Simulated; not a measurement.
# Atoms in HfC

HfC (space group F4̄3m, No. 216), with a = 4.996 Å. Cell and atoms were relaxed with PBEsol.

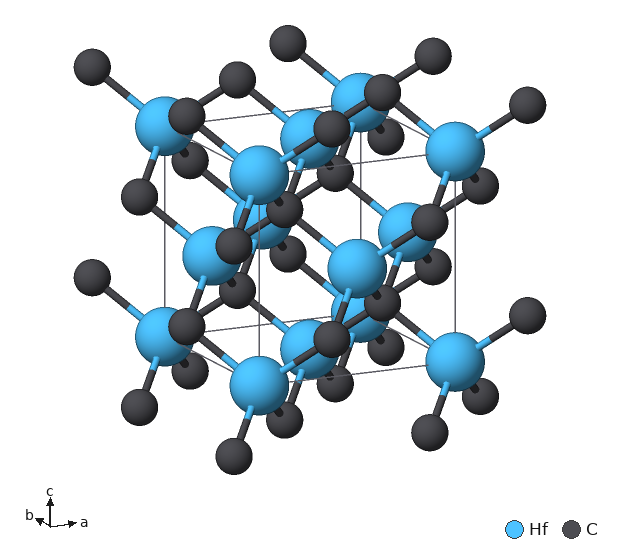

The frame is the conventional cell. Atoms beyond the cell are drawn where they complete the neighbours of those inside.

Each Hf has four C neighbours, 2.16 Å away, at the corners of a regular tetrahedron. The HfC₄ tetrahedra share corners with one another. Each C is bound to four Hf. The bonds link all atoms into one three-dimensional net.

With 4 formula units in a cell of 124.7 Å³ the density is 10.15 g/cm³. This arrangement was built for the calculation; it isn't taken from a measured crystal.

The run (cell relaxation, PBEsol, HfC, 2 atoms, k-mesh 12×12×12, cutoff 420 eV) took 3.5 s on 4 threads of Arm Neoverse V2, shared host.
